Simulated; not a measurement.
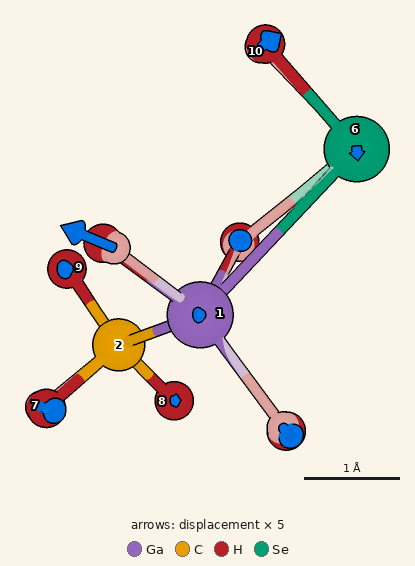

This is a constrained relaxation of CH7GaSe. The starting structure is drawn faded, the final one solid; blue arrows show the displacements, 5 times their true length. The two geometries are superimposed by the best rigid fit.

The picture is a ball-and-stick view, seen from a free direction.

The reaction that was planned forms Ga1–Se6, C2–H5 and breaks Ga1–C2, H5–Se6 (atoms numbered from 1 in input order).

These are results of RKS PBE0-D4/def2-SVP, not measurements. (held fixed: the distance between atoms 1 (Ga) and 6 (Se), the distance between atoms 2 (C) and 5 (H), the distance between atoms 1 (Ga) and 2 (C), the distance between atoms 5 (H) and 6 (Se), counting from 1; force threshold 0.04 eV/Å; at most 150 steps)

Which element moves most?

Answer. Hydrogen: up to 0.15 Å, against 0.03 Å for selenium.

What did the optimiser do to the structure, and how much energy did it gain?

Answer. The largest move after the best rigid fit is that of an H atom, 0.15 Å. Largest moves by element: H 0.15 Å, Se 0.03 Å, Ga 0.03 Å, C 0.02 Å. Among the contacts that change: Ga–H 1.785 → 1.875 Å, Ga–H 1.540 → 1.564 Å, H–Se 1.451 → 1.472 Å, C–H 1.101 → 1.107 Å. Bond angles that change, for instance: H–Ga–H 119.6° → 129.2°, Ga–C–H 95.9° → 90.6°, H–Ga–H 117.8° → 112.7°. The energy falls by 8.32 kJ/mol in 2 geometry steps. Largest force component left free by the constraints: 0.49 eV/Å at the start, 0.033 eV/Å at the end.

The PBE0-D4/def2-SVP run behind this (10 atoms in its input) took 2.5 s of wall time on 8 threads of Intel Xeon 6975P-C. The command was `dft run in.yaml --threads 8 --pin off --events-out ev --progress --plain --max-ram 19148MiB`. The host was shared with other jobs. The program was a development build.
